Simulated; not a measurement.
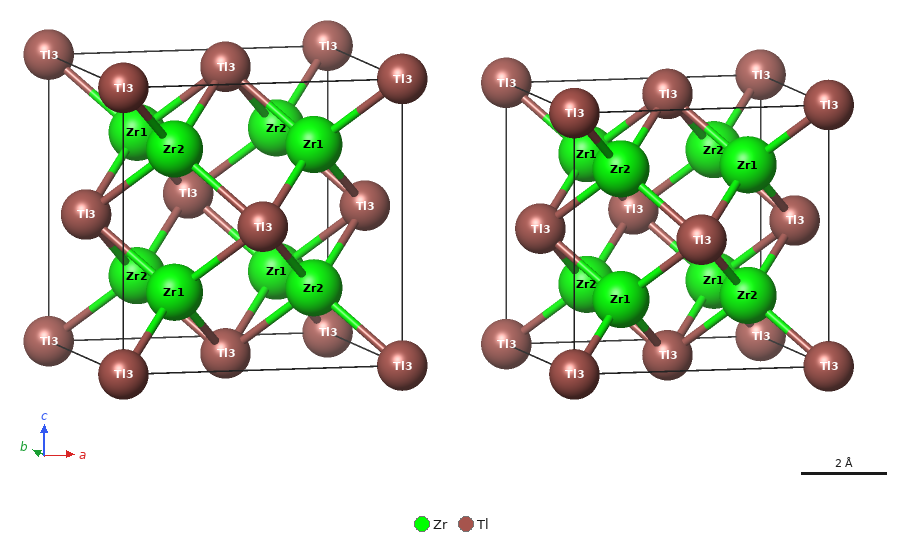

Two geometries of solid Zr2Tl (built on the fluorite_225 type) (coarse preliminary run), drawn at one scale. One is the start of a relaxation, the other its converged end. The picture is a ball-and-stick view of the conventional cell (4 times the calculation's cell), seen slightly off an axis. Lengths and directions refer to the drawn axes.

These are results of DFT PBE, scalar-relativistic, plane waves, PAW, not measurements. Set-up: plane-wave cutoff 420 eV; k-point mesh 6 × 6 × 6; occupations gaussian; smearing width 0.1 eV; no spin polarisation; cell and atoms relaxed; force threshold 0.04 eV/Å; at most 70 steps.

**Which of the two is the end point?**

The left one is the relaxed one. Case: fluorite type (Fm-3m, No. 225). The atoms keep their places relative to the cell (all moves are under 0.005 Å). Cell: a = b = c 6.224 → 6.827 Å (+9.7 %). Volume +31.9 %. Among the contacts that change: Zr1–Zr2 3.112 → 3.413 Å, Zr1–Tl3 2.695 → 2.956 Å. The space group stays Fm-3m (No. 225). Over 4 accepted moves (5 points after the start) the energy falls by 669 meV per atom. All forces vanish by symmetry, so only the cell relaxes. Pressure: 42.35 GPa at the start and 0.08 GPa at the end. At 1 point the geometry stayed and the basis and grid were re-selected for the new cell (energy shift of 2.2 meV per atom at most each time). Cost: 11 s on 1 thread of Arm Neoverse V1 (shared host), peak memory 0.36 GiB.
